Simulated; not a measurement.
# How the smearing shapes the phonons of Au-Pd stack of (100) layers

Aim: see how the phonons of Au-Pd stack of (100) layers along the first symmetry line respond to the electronic smearing. The first relaxation steps of the session are not shown, so no cell shown is the starting entry, unless a step says so.

Calculated with an electronic-structure code; DFT PBEsol, scalar-relativistic, plane waves, PAW; PAW set soft_1.

## (1) The cell after earlier relaxation steps

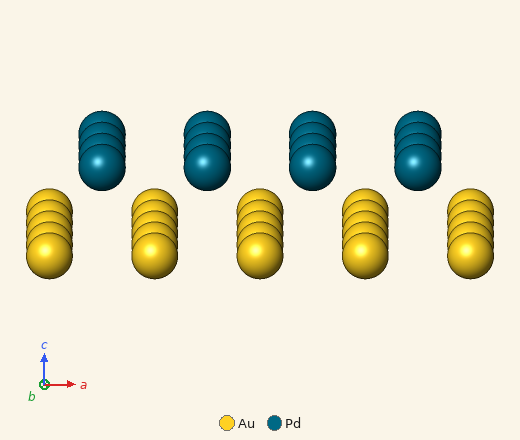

Start, viewed nearly edge on; gold yellow, palladium blue. 4×4×1 cells are drawn. Some periodic images of atoms are drawn too.

The cell holds 2 atoms: 1 Au and 1 Pd. Cell: a = 2.657 Å, b = 2.657 Å, c = 27.690 Å, α = 90.0°, β = 90.0°, γ = 90.0°. Vacuum lies along c.

## (2) Relaxing tightly for phonons

Residual forces and stress shift phonon frequencies, so the cell is relaxed again, with tight thresholds and the mesh and smearing of this input. Earlier relaxation steps are not shown.

File input.yaml:

```yaml
crystal:
  lattice:
    - [2.6574596589, 0.0, 0.0]
    - [0.0, 2.6574596589, 0.0]
    - [0.0, 0.0, 27.6899999434]
  atoms:
    - { symbol: Au, position: [0.0, 0.0, 0.1957577829] }
    - { symbol: Pd, position: [0.5, 0.5, 0.2717395095] }
  periodic: [true, true, false]
kpoints:
  mp_grid: { grid: [12, 12, 1] }
hamiltonian:
  xc: pbesol
  pseudopotentials: { kind: paw, paw: { folder: soft_1 }, xc_functional: pbe }
scf:
  occupations: { method: methfessel_paxton, width: 0.2 }
output:
  forces: true
  stress: true
  eigenvalues: true
relax:
  adjacent_minimum: "off"
  f_tol: 0.001
  max_steps: 60
  cell: { stress_2d_tol: 0.002 }
```

Run with:

```sh
$ dft run input.yaml --threads 4 --pin off --max-ram 12288MiB --backend cpu --events-out ev --progress --plain --runs-dir out
```

Numbers of over 12 decimals in the logs are rounded to 6 here.

Output:

```text
[the first part of the log is left out]
  E_xc         = -350.259773
  E_vxc        = -433.683816  (∫ρ·V_xc dr)
  E_paw        = -13336.966646  (= ΣΔE_a)
  E_vpaw       = -827.255461  (= ΣTr[D̂ρ^β])
  E_aug_tail   = 0.001846  (compensation charges beyond the density's cutoff)
  E_ewald      = 44135.449123
  E_core_change = 0.612052  (= ΣΔE_core)
  E_smearing   = 0.006685  (= −TS)
  E_closure    = 0.000000  (closes the sum)
  Σ components = -19914.216327   (vs F -19914.216327, Δ=0.00e0)
--- Forces (eV/Å), atoms counted from 1 ---
  atom   1  Au    -0.00000000     0.00000000     0.00001012
  atom   2  Pd     0.00000000     0.00000000    -0.00001013
  max |Σ_I F_I| component: 9.04e-9 eV/Å
--- 2D stress c σ (N/m, compression-positive) ---
        0.000270       0.000000       0.000000
        0.000000       0.000270       0.000000
        0.000000       0.000000       0.000000
  P = ½ c Tr σ = 0.0003 N/m
--- Band table (eV; the first three rows and the last of 28) ---
  k-point 0: bands = ["-110.3875", "-88.8436", "-61.6299", "-61.6048", "-61.6048", "-54.5284", "-54.5284", "-54.4451", "-13.1633", "-11.5520", "-10.8372", "-9.2927", "-8.1099", "-7.8366", "-7.8366", "-6.6767", "-6.4412", "-5.6901", "-5.6901", "-5.2965", "-3.8389", "-0.1886", "0.0865"]
  k-point 1: bands = ["-110.3866", "-88.8416", "-61.6281", "-61.6249", "-61.6032", "-54.5500", "-54.5267", "-54.4430", "-12.9725", "-11.4309", "-10.7099", "-9.2050", "-8.1330", "-8.0441", "-7.8169", "-6.8239", "-6.1895", "-6.0317", "-5.6717", "-5.3904", "-3.3525", "-0.0464", "0.2446"]
  k-point 2: bands = ["-110.3841", "-88.8362", "-61.6797", "-61.6229", "-61.5989", "-54.6089", "-54.5219", "-54.4372", "-12.5004", "-11.0517", "-10.3525", "-9.0690", "-8.5556", "-7.8772", "-7.7696", "-7.1834", "-6.5738", "-5.7000", "-5.6600", "-5.5787", "-2.3784", "0.3779", "0.7153"]
  k-point 27: bands = ["-110.3599", "-88.7851", "-61.8705", "-61.8705", "-61.5752", "-54.8119", "-54.8119", "-54.3835", "-11.5754", "-10.2506", "-10.2506", "-10.1103", "-7.0932", "-7.0787", "-7.0787", "-5.8824", "-5.3195", "-4.2791", "-0.1636", "-0.1636", "3.3139", "4.1052", "4.1052"]
--- Relaxed structure (4 steps of the walk, 4 accepted, 1 SCFs on fresh bases) ---
  F+E_penalty+E_count = -19914.21632659 eV   max|allowed force component| = 1.012e-5 eV/Å   (the final SCF, on the basis selected at the relaxed cell)
  cell:  # Å, volume = 195.8508 Å³
    - [2.659508, 0.0, 0]
    - [0.0, 2.659508, 0.0]
    - [0, 0.0, 27.6899999434]
  atoms:
    - { symbol: Au, position: [0, 0.0, 0.195784] }
    - { symbol: Pd, position: [0.5, 0.5, 0.271713] }
```

Elapsed: 13 s, on 4 threads of AMD EPYC 9R14 (Zen 4), shared host; peak memory 0.67 GiB.

Little changed from the start: no atom moved by 0.005 Å and no cell edge by 0.1 %.

Numbers from this step:

```
metallic on mesh  : yes
gap on the k-mesh : 0 eV
```

## (3) Phonons along a line: Fermi–Dirac smearing of 0.1 eV

The smearing blurs the Fermi surface that screens the phonons; a Fermi–Dirac width is an electronic temperature.

File input.yaml:

```yaml
crystal:
  lattice:
    - [2.6595075139, 0.0, 0.0]
    - [0.0, 2.6595075139, 0.0]
    - [0.0, 0.0, 27.6899999434]
  atoms:
    - { symbol: Au, position: [0.0, 0.0, 0.1957838169] }
    - { symbol: Pd, position: [0.5, 0.5, 0.2717134755] }
  periodic: [true, true, false]
kpoints:
  mp_grid: { grid: [20, 20, 1] }
hamiltonian:
  xc: pbesol
  pseudopotentials: { kind: paw, paw: { folder: soft_1 }, xc_functional: pbe }
scf:
  occupations: { method: fermi_dirac, width: 0.1 }
output:
  eigenvalues: true
phonons:
  method: dfpt
  qpoints: [[0, 0, 0], [0.0, 0.25, 0.0], [0.0, 0.5, 0.0]]
```

Output:

```text
[...]
Crystal: 2 atoms, lattice volume = 195.851 Å³
Basis set: ecut = 420 eV, 3841 PW (Γ), exchange–correlation on 36×36×384 points (8 copies of the dense FFT grid, shifted against one another)
Bands: 23, of which v1, the nominal top of the filled ones, is band 19 counted from 1 (18 counted from 0)
Symmetry: 8 space group operations
k-points: 66 of 400
[...]
SCF iter   1: F=—  HF=-19915.977698 eV  |F-HF|=—  |Δ(HF+E_count)|=         —  Δρ=6.07e-2  dr2=1.33e1  ethr=3.10e-3  ⟨swp⟩=12.9  Hψ=11822  notcnv=0
[...]
SCF iter  13: F=-19914.242268 eV  HF=-19914.242268 eV  |F-HF|=2.76e-10  |Δ(HF+E_count)|=  5.82e-10  Δρ=4.75e-8  dr2=6.24e-12  ethr=1.00e-12  ⟨swp⟩=18.7  Hψ=12621  notcnv=0
SCF 1 converged in 13 iterations: F = -19914.242268 eV  dr2 = 6.24e-12
[...]
NSCF: frozen V_eff on 66 k-points
[...]
DFPT response loops at q = (0, 0, 0) (fractional): preconditioner auto → none (partly filled bands, converged f_vac=0.780); β = 0.50; Broyden in place of MSR1
[...]
SCF converged after 13 iterations
Free energy (F): -19914.242268 eV
[...]
Internal energy: -19914.186063 eV  (E = F + TS)
E sigma→0 (E₀):  -19914.214165 eV
Entropy (-TS):   -0.056205 eV (-28.102 meV/atom)
Fermi energy:    -5.417890 eV
[...]
--- Band table (eV; the first three rows and the last of 66) ---
  k-point 0: bands = [... 15 lower, -6.7064, -6.4770, -5.7507, -5.7507, -5.3373, -3.8661, -0.1927, 0.0793]
  k-point 1: bands = [... 15 lower, -6.7617, -6.3751, -5.8938, -5.7425, -5.3722, -3.6721, -0.1415, 0.1364]
  k-point 2: bands = [... 15 lower, -6.9138, -6.2125, -6.1198, -5.7270, -5.4691, -3.2089, 0.0115, 0.3071]
  k-point 65: bands = [... 15 lower, -5.9400, -5.3473, -4.3277, -0.1971, -0.1971, 3.2847, 4.0715, 4.0715]
--- Phonons (Γ-DFPT): 4 representative perturbations + reference (Σ response iterations 19) ---
  ASR residual: 7.739e-5 → 0.000e0 eV/Å²; symmetrization residual: 1.868e-5 eV/Å²
  ASR residual per site (eV/Å²): 4.06e-5 7.74e-5
  Γ frequencies (cm⁻¹): 0.00 0.00 0.00 77.55 77.55 146.05
  non-analytic LO–TO correction: not included (Born effective charges unavailable; polar crystals: no LO–TO splitting at Γ)
--- Phonons (arbitrary-q DFPT): 3 explicit q-points ---
  q = [0, 0, 0] (of the zone-centre solve; hermiticity 6.89e-6, symmetrization 1.64e-11): -0.00 -0.00 0.00 77.55 77.55 146.05
  q = [0, 0.25, 0] (6 solved perturbations on 220 of 400 k-point pairs; hermiticity 2.15e-6, symmetrization 8.12e-9): 10.30 34.56 68.35 103.65 145.59 156.04
[...]
sum rule: each row above includes the acoustic sum rule's correction from the zone centre's row sums; it moved no ω² by more than (0.44 cm⁻¹)²
```

Elapsed: 3 min, on 4 threads; peak memory 2.2 GiB.

Reading the cycles: dr2 is the Hartree energy of the density residual (eV), the measure of convergence; HF is the Harris–Foulkes estimate of the energy, which meets the free energy F at convergence.

Each wavevector solved by linear response. The frequency by |q| along the line:

```
|q| along the line (Å⁻¹)  mode 1 (cm⁻¹)  mode 2 (cm⁻¹)  mode 3 (cm⁻¹)  mode 4 (cm⁻¹)  mode 5 (cm⁻¹)  mode 6 (cm⁻¹)
                   0.000              0              0              0           77.5           77.5            146
                   0.591           10.3           34.6           68.3            104            146            156
                   1.181           24.6           50.9           66.2           95.7            191            192
```

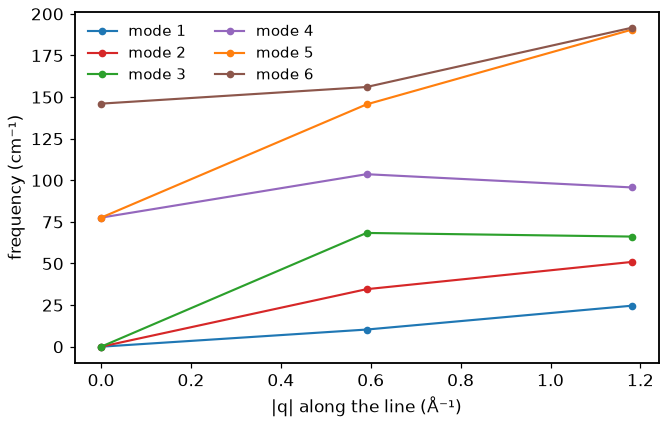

Frequency, plotted against |q| along the line.

## (4) Wavevectors along a line: Fermi–Dirac smearing of 0.25 eV

The smearing blurs the Fermi surface that screens the phonons; a Fermi–Dirac width is an electronic temperature.

input.yaml: that of step 3 with these lines changed.

```diff
@@ -15,3 +15,3 @@
 scf:
-  occupations: { method: fermi_dirac, width: 0.1 }
+  occupations: { method: fermi_dirac, width: 0.25 }
 output:
```

Wider smearing eases the sum over k-points of a metal but moves the result away from its zero-temperature value.

Output:

```text
band count auto-derived: 26 (N_el = 37.0; filled up to band 19; 23 by the electrons, moments and atoms)
[...]
Crystal: 2 atoms, lattice volume = 195.851 Å³
Basis set: ecut = 420 eV, 3841 PW (Γ), exchange–correlation on 36×36×384 points (8 copies of the dense FFT grid, shifted against one another)
Bands: 26, of which v1, the nominal top of the filled ones, is band 19 counted from 1 (18 counted from 0)
Symmetry: 8 space group operations
k-points: 66 of 400
[...]
SCF iter   1: F=—  HF=-19916.188143 eV  |F-HF|=—  |Δ(HF+E_count)|=         —  Δρ=6.14e-2  dr2=1.40e1  ethr=3.10e-3  ⟨swp⟩=13.3  Hψ=13368  notcnv=0
[...]
SCF iter  13: F=-19914.388972 eV  HF=-19914.388972 eV  |F-HF|=2.26e-10  |Δ(HF+E_count)|=  1.82e-10  Δρ=3.32e-8  dr2=2.30e-12  ethr=1.00e-12  ⟨swp⟩=21.2  Hψ=14492  notcnv=0
SCF 1 converged in 13 iterations: F = -19914.388972 eV  dr2 = 2.30e-12
[...]
SCF converged after 13 iterations
Free energy (F): -19914.388972 eV
[...]
Internal energy: -19914.041909 eV  (E = F + TS)
E sigma→0 (E₀):  -19914.215441 eV
Entropy (-TS):   -0.347063 eV (-173.531 meV/atom)
Fermi energy:    -5.368050 eV
[...]
--- Band table (eV; the first three rows and the last of 66) ---
  k-point 0: bands = [... 15 lower, -6.7834, -6.5583, -5.8831, -5.8831, -5.4475, -3.9254, -0.2077 (-0.2361°), 0.0719, ... 3 higher]
  k-point 1: bands = [... 15 lower, -6.8390, -6.4563, -6.0228, -5.8747, -5.4823, -3.7345, -0.1566 (-0.1846°), 0.1288, ... 3 higher]
  k-point 2: bands = [... 15 lower, -6.9916, -6.3325, -6.2051, -5.8588, -5.5790, -3.2746, -0.0036 (-0.0303°), 0.2992, ... 3 higher]
  k-point 65: bands = [... 15 lower, -6.0799, -5.4231, -4.4314, -0.2703, -0.2703, 3.2171, 3.9967, 3.9967, ... 3 higher]
  ° read free of the cell's end (the report's vacuum.weakly_bound_levels)
[...]
ASR residual: 2.153e-4 → 0.000e0 eV/Å²; symmetrization residual: 2.025e-5 eV/Å²
  ASR residual per site (eV/Å²): 2.15e-4 1.29e-4
  Γ frequencies (cm⁻¹): 0.00 0.00 0.00 77.89 77.89 143.85
[...]
--- Phonons (arbitrary-q DFPT): 3 explicit q-points ---
[...]
```

Elapsed: 3.4 min, on 4 threads; peak memory 2.4 GiB; 13 min of CPU time.

Each wavevector solved by linear response. Frequency against |q| along the line:

```
|q| along the line (Å⁻¹)  mode 1 (cm⁻¹)  mode 2 (cm⁻¹)  mode 3 (cm⁻¹)  mode 4 (cm⁻¹)  mode 5 (cm⁻¹)  mode 6 (cm⁻¹)
                   0.000              0              0              0           77.9           77.9            144
                   0.591           7.68           34.8           67.2            102            145            155
                   1.181           26.9           48.7           66.2           97.7            190            190
```

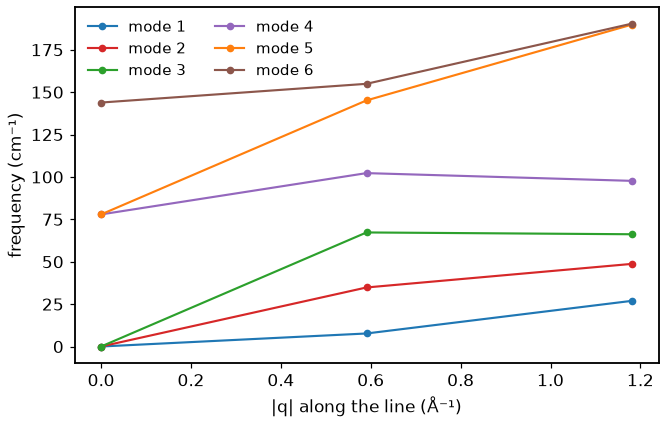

Frequency against |q| along the line.

Against step 3 (now smearing width 0.25 eV), the free energy moves by -73.4 meV an atom.

## (5) Wavevectors along a line: Fermi–Dirac smearing of 0.04 eV

The smearing blurs the Fermi surface that screens the phonons; a Fermi–Dirac width is an electronic temperature.

input.yaml: that of step 4 with these lines changed.

```diff
@@ -15,3 +15,3 @@
 scf:
-  occupations: { method: fermi_dirac, width: 0.25 }
+  occupations: { method: fermi_dirac, width: 0.04 }
 output:
```

Narrower smearing comes nearer the zero-temperature value but asks more of the mesh.

Output:

```text
[...]
Crystal: 2 atoms, lattice volume = 195.851 Å³
Basis set: ecut = 420 eV, 3841 PW (Γ), exchange–correlation on 36×36×384 points (8 copies of the dense FFT grid, shifted against one another)
Bands: 23, of which v1, the nominal top of the filled ones, is band 19 counted from 1 (18 counted from 0)
Symmetry: 8 space group operations
k-points: 66 of 400
[...]
SCF iter   1: F=—  HF=-19915.938020 eV  |F-HF|=—  |Δ(HF+E_count)|=         —  Δρ=6.05e-2  dr2=1.31e1  ethr=3.10e-3  ⟨swp⟩=14.2  Hψ=12384  notcnv=0
[...]
SCF iter  14: F=-19914.218984 eV  HF=-19914.218984 eV  |F-HF|=1.20e-10  |Δ(HF+E_count)|=  3.93e-10  Δρ=3.07e-8  dr2=2.40e-12  ethr=1.00e-12  ⟨swp⟩=20.0  Hψ=12181  notcnv=0
SCF 1 converged in 14 iterations: F = -19914.218984 eV  dr2 = 2.40e-12
[...]
SCF converged after 14 iterations
Free energy (F): -19914.218984 eV
[...]
Internal energy: -19914.210644 eV  (E = F + TS)
E sigma→0 (E₀):  -19914.214814 eV
Entropy (-TS):   -0.008340 eV (-4.170 meV/atom)
Fermi energy:    -5.414405 eV
[...]
--- Band table (eV; the first three rows and the last of 66) ---
  k-point 0: bands = [... 15 lower, -6.6759, -6.4513, -5.7088, -5.7088, -5.3032, -3.8466, -0.1883, 0.0821]
  k-point 1: bands = [... 15 lower, -6.7311, -6.3492, -5.8531, -5.7007, -5.3382, -3.6515, -0.1372, 0.1392]
  k-point 2: bands = [... 15 lower, -6.8832, -6.1757, -6.0916, -5.6853, -5.4351, -3.1871, 0.0160, 0.3100]
  k-point 65: bands = [... 15 lower, -5.8984, -5.3161, -4.2949, -0.1708, -0.1708, 3.3104, 4.0972, 4.0972]
[...]
ASR residual: 1.463e-4 → 0.000e0 eV/Å²; symmetrization residual: 2.323e-5 eV/Å²
  ASR residual per site (eV/Å²): 7.87e-5 1.46e-4
  Γ frequencies (cm⁻¹): 0.00 0.00 0.00 77.11 77.11 146.84
[...]
--- Phonons (arbitrary-q DFPT): 3 explicit q-points ---
[...]
```

Run time: 3.3 min. Hardware: 4 threads; peak memory 2.2 GiB; 13 min of CPU time.

(Part 1 of 2 ends here.)

[Logs are printed without paths, hosts, clocks, repeated set-up lines and the standing remarks that a program may print on its own settings, such as how far it seeks lower states.]

[Hosts, paths, dates, database ids (printed as entryN), source tags and the programs' standing remarks are cut or masked in the printed files.]
